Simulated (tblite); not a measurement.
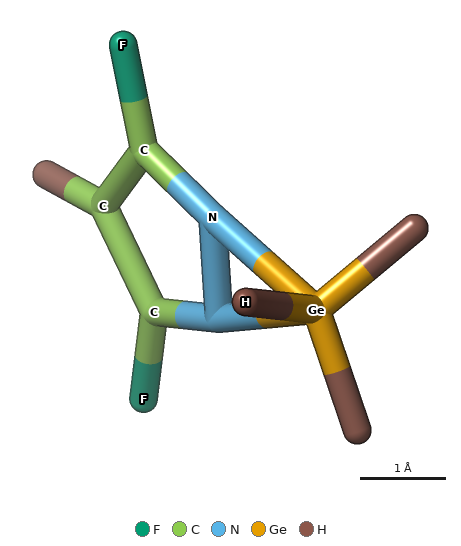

Fig. 1: The structure as given in the input (stick view, seen at a tilt). Sticks mark near contacts. Bond lengths as drawn: C–C 1.39 Å, C–F 1.33 Å, C–H 1.07 Å, C–N 1.32 Å, Ge–H 1.50 to 1.51 Å, Ge–N 1.98 to 2.10 Å and N–N 1.36 Å.

Run report: C3H4F2GeN2, saddle-point search

The run: saddle-point search of C3H4F2GeN2. Method and program: GFN2-xTB saddle search (eigenvector following) and harmonic vibrations, gas phase (tblite 0.8.0).

### Input file
```
{"job": {"xc": "GFN2-xTB", "basis": "xTB", "kind": "saddle"}, "charge": 0, "multiplicity": 1}
F      1.752120    -2.194537    -0.178415
C      1.231740    -0.997467     0.050921
C      1.864718     0.108347     0.605715
C      0.857808     1.060997     0.609605
F      0.904765     2.315083     1.035146
N     -0.258625     0.563234     0.105175
Ge    -1.987108    -0.076040    -0.632043
N     -0.028253    -0.729180    -0.247468
H      2.873292     0.202938     0.943347
H     -2.347845    -1.444693    -1.167971
H     -2.794444     0.235963     0.594555
H     -2.068167     0.955355    -1.718566
```

The first line tells a small driver script what to run in tblite; the rest is the geometry in Å.

Hardware: 1 CPU thread, shared host.

Launch command:
```bash
OMP_NUM_THREADS=1 python <driver script> task.json out
```

### The program's output
```
step      E/eV     max force
  0    -698.70448   0.0354
  1    -698.70519   0.0050
  2    -698.70596   0.0102
  3    -698.70898   0.0286
  4    -698.70768   0.0153
  5    -698.71016   0.0226
  6    -698.71338   0.0251
  7    -698.71720   0.0313
  8    -698.72155   0.0342
  9    -698.72628   0.0363
 10    -698.73045   0.0373
 11    -698.73500   0.0351
 12    -698.74177   0.0396
 13    -698.74761   0.0404
 14    -698.75227   0.0413
 15    -698.75608   0.0602
 16    -698.75926   0.0356
 17    -698.76016   0.0747
 18    -698.76013   0.0103
 19    -698.76036   0.0173
 20    -698.76037   0.0010
lowest wavenumbers (cm-1): -189.7 76.9 153.2 217.6 232.5 350.7
```

### Trajectory as extended XYZ (Å, eV, eV/Å), 9 of the 12 frames kept, from step=0 to step=20
```
12
Properties=species:S:1:pos:R:3:forces:R:3 step=0 energy=-698.70448
F     1.7521   -2.1945   -0.1784   -0.0180   0.0100  -0.0070
C     1.2317   -0.9975    0.0509    0.0160   0.0100   0.0090
C     1.8647    0.1083    0.6057    0.0050   0.0080   0.0060
C     0.8578    1.0610    0.6096    0.0070   0.0150   0.0090
F     0.9048    2.3151    1.0351    0.0310  -0.0060   0.0060
N    -0.2586    0.5632    0.1052   -0.0170  -0.0060  -0.0060
Ge   -1.9871   -0.0760   -0.6320   -0.0330   0.0090  -0.0090
N    -0.0283   -0.7292   -0.2475   -0.0020   0.0070   0.0020
H     2.8733    0.2029    0.9433    0.0110  -0.0120   0.0020
H    -2.3478   -1.4447   -1.1680    0.0040   0.0030   0.0050
H    -2.7944    0.2360    0.5946   -0.0060  -0.0240   0.0140
H    -2.0682    0.9554   -1.7186    0.0010  -0.0140  -0.0310
12
Properties=species:S:1:pos:R:3:forces:R:3 step=1 energy=-698.70519
F     1.7553   -2.1925   -0.1848    0.0010   0.0010  -0.0020
C     1.2354   -0.9959    0.0468   -0.0010   0.0020  -0.0020
C     1.8645    0.1073    0.6114   -0.0010  -0.0010   0.0000
C     0.8576    1.0598    0.6108   -0.0020  -0.0010   0.0000
F     0.9074    2.3118    1.0420   -0.0010  -0.0010   0.0020
N    -0.2558    0.5642    0.0934    0.0020   0.0010   0.0010
Ge   -1.9927   -0.0683   -0.6303   -0.0010   0.0000  -0.0020
N    -0.0213   -0.7267   -0.2621    0.0040   0.0020  -0.0010
H     2.8711    0.1981    0.9566   -0.0020  -0.0010   0.0010
H    -2.3447   -1.4446   -1.1502    0.0000   0.0000   0.0050
H    -2.7981    0.2407    0.5995    0.0000   0.0030   0.0000
H    -2.0788    0.9461   -1.7332    0.0010  -0.0040  -0.0010
12
Properties=species:S:1:pos:R:3:forces:R:3 step=5 energy=-698.71016
F     1.7680   -2.1734   -0.2419    0.0020   0.0060  -0.0090
C     1.2436   -0.9830    0.0112    0.0010   0.0070  -0.0050
C     1.8593    0.1023    0.6237   -0.0060  -0.0060  -0.0010
C     0.8510    1.0532    0.6334   -0.0050  -0.0040   0.0010
F     0.8907    2.2916    1.1037   -0.0040  -0.0120   0.0080
N    -0.2493    0.5752    0.0728    0.0030   0.0000  -0.0040
Ge   -1.9935   -0.0723   -0.6218   -0.0050   0.0010   0.0000
N    -0.0047   -0.7029   -0.3209    0.0100   0.0130  -0.0040
H     2.8605    0.1852    0.9863   -0.0030  -0.0030   0.0060
H    -2.3696   -1.4756   -1.0461    0.0000   0.0050   0.0220
H    -2.8053    0.3251    0.5820    0.0030   0.0120  -0.0110
H    -2.0507    0.8747   -1.7824    0.0040  -0.0200  -0.0010
12
Properties=species:S:1:pos:R:3:forces:R:3 step=7 energy=-698.71720
F     1.7723   -2.1586   -0.2833    0.0020   0.0080  -0.0140
C     1.2467   -0.9723   -0.0143    0.0000   0.0090  -0.0070
C     1.8543    0.0978    0.6322   -0.0070  -0.0070  -0.0010
C     0.8468    1.0494    0.6491   -0.0070  -0.0050   0.0010
F     0.8814    2.2767    1.1481   -0.0050  -0.0140   0.0120
N    -0.2444    0.5879    0.0579    0.0050   0.0040  -0.0040
Ge   -1.9922   -0.0767   -0.6161   -0.0050   0.0000   0.0000
N     0.0053   -0.6810   -0.3626    0.0130   0.0150  -0.0070
H     2.8514    0.1724    1.0079   -0.0050  -0.0050   0.0070
H    -2.3816   -1.4961   -0.9697    0.0010   0.0040   0.0310
H    -2.8075    0.3814    0.5657    0.0030   0.0170  -0.0130
H    -2.0325    0.8191   -1.8149    0.0050  -0.0260  -0.0040
12
Properties=species:S:1:pos:R:3:forces:R:3 step=10 energy=-698.73045
F     1.7731   -2.1333   -0.3510   -0.0050   0.0180  -0.0150
C     1.2467   -0.9549   -0.0495    0.0080   0.0010  -0.0090
C     1.8489    0.0927    0.6368   -0.0020   0.0040   0.0080
C     0.8412    1.0440    0.6772    0.0140   0.0020   0.0130
F     0.8728    2.2538    1.2172   -0.0010  -0.0140   0.0180
N    -0.2438    0.6057    0.0594   -0.0070  -0.0120  -0.0230
Ge   -1.9885   -0.0860   -0.6096   -0.0140   0.0060  -0.0010
N     0.0103   -0.6487   -0.4014   -0.0080   0.0170  -0.0210
H     2.8443    0.1562    1.0185    0.0010  -0.0060   0.0140
H    -2.3937   -1.5234   -0.8582    0.0000   0.0050   0.0370
H    -2.8221    0.4644    0.5235    0.0120   0.0140  -0.0240
H    -1.9893    0.7295   -1.8629    0.0010  -0.0350   0.0030
12
Properties=species:S:1:pos:R:3:forces:R:3 step=12 energy=-698.74177
F     1.7670   -2.1109   -0.4057   -0.0030   0.0120  -0.0140
C     1.2438   -0.9387   -0.0769    0.0010   0.0120  -0.0060
C     1.8443    0.0880    0.6420   -0.0100  -0.0120  -0.0020
C     0.8393    1.0417    0.6995   -0.0090  -0.0020  -0.0010
F     0.8722    2.2353    1.2748   -0.0050  -0.0220   0.0100
N    -0.2414    0.6268    0.0579    0.0090   0.0090  -0.0090
Ge   -1.9848   -0.0968   -0.6067   -0.0090  -0.0010  -0.0030
N     0.0124   -0.6162   -0.4336    0.0180   0.0220  -0.0070
H     2.8380    0.1395    1.0306   -0.0090  -0.0110   0.0130
H    -2.4008   -1.5445   -0.7677    0.0100   0.0130   0.0360
H    -2.8275    0.5239    0.4844    0.0110   0.0100  -0.0180
H    -1.9624    0.6519   -1.8986   -0.0040  -0.0310   0.0030
12
Properties=species:S:1:pos:R:3:forces:R:3 step=14 energy=-698.75227
F     1.7524   -2.0834   -0.4710   -0.0050   0.0160  -0.0040
C     1.2368   -0.9176   -0.1083    0.0020   0.0120  -0.0010
C     1.8372    0.0809    0.6485   -0.0130  -0.0140  -0.0060
C     0.8386    1.0411    0.7248   -0.0120  -0.0010  -0.0080
F     0.8762    2.2130    1.3432   -0.0060  -0.0290  -0.0040
N    -0.2373    0.6594    0.0554    0.0190   0.0090  -0.0060
Ge   -1.9780   -0.1113   -0.6056   -0.0190  -0.0030  -0.0080
N     0.0131   -0.5711   -0.4702    0.0290   0.0190   0.0030
H     2.8277    0.1130    1.0476   -0.0140  -0.0100   0.0120
H    -2.3968   -1.5673   -0.6582    0.0170   0.0290   0.0240
H    -2.8299    0.5870    0.4336    0.0180  -0.0050  -0.0170
H    -1.9400    0.5562   -1.9396   -0.0160  -0.0230   0.0130
12
Properties=species:S:1:pos:R:3:forces:R:3 step=18 energy=-698.76013
F     1.7239   -2.0662   -0.5125   -0.0010   0.0000   0.0000
C     1.2250   -0.8955   -0.1425   -0.0050   0.0040  -0.0020
C     1.8106    0.0609    0.6753   -0.0040  -0.0010  -0.0010
C     0.8362    1.0482    0.7246   -0.0040  -0.0030  -0.0050
F     0.8716    2.1946    1.3885   -0.0010  -0.0010  -0.0010
N    -0.2084    0.7261   -0.0201    0.0090   0.0040   0.0030
Ge   -1.9583   -0.1228   -0.6027    0.0010   0.0010  -0.0010
N     0.0366   -0.4988   -0.5666    0.0100  -0.0010   0.0010
H     2.7763    0.0502    1.1324   -0.0080  -0.0020   0.0000
H    -2.3406   -1.5859   -0.5459    0.0030   0.0010   0.0020
H    -2.7801    0.6116    0.4342    0.0030   0.0000   0.0010
H    -1.9929    0.4777   -1.9647   -0.0020  -0.0020   0.0020
12
Properties=species:S:1:pos:R:3:forces:R:3 step=20 energy=-698.76037
F     1.7195   -2.0668   -0.5128    0.0000   0.0000   0.0000
C     1.2232   -0.8937   -0.1471    0.0000   0.0000   0.0000
C     1.8036    0.0571    0.6808    0.0000   0.0000   0.0000
C     0.8344    1.0498    0.7199    0.0000   0.0000   0.0010
F     0.8673    2.1939    1.3880    0.0000   0.0000   0.0000
N    -0.2018    0.7367   -0.0400    0.0000   0.0000  -0.0010
Ge   -1.9533   -0.1227   -0.6009    0.0000   0.0000   0.0000
N     0.0434   -0.4888   -0.5867    0.0000   0.0000  -0.0010
H     2.7624    0.0388    1.1517    0.0000   0.0000   0.0000
H    -2.3263   -1.5876   -0.5348    0.0000   0.0000   0.0000
H    -2.7657    0.6091    0.4451    0.0000   0.0000   0.0000
H    -2.0067    0.4744   -1.9632    0.0000   0.0000   0.0000
```

### Key numbers

- outcome: converged
- total energy: −698.7604 eV
- point group: Cs
- wall time: 3.1 s
- peak memory: 0.19 GiB

Hardware used: one thread of Arm Neoverse V1. The machine was shared with other jobs.
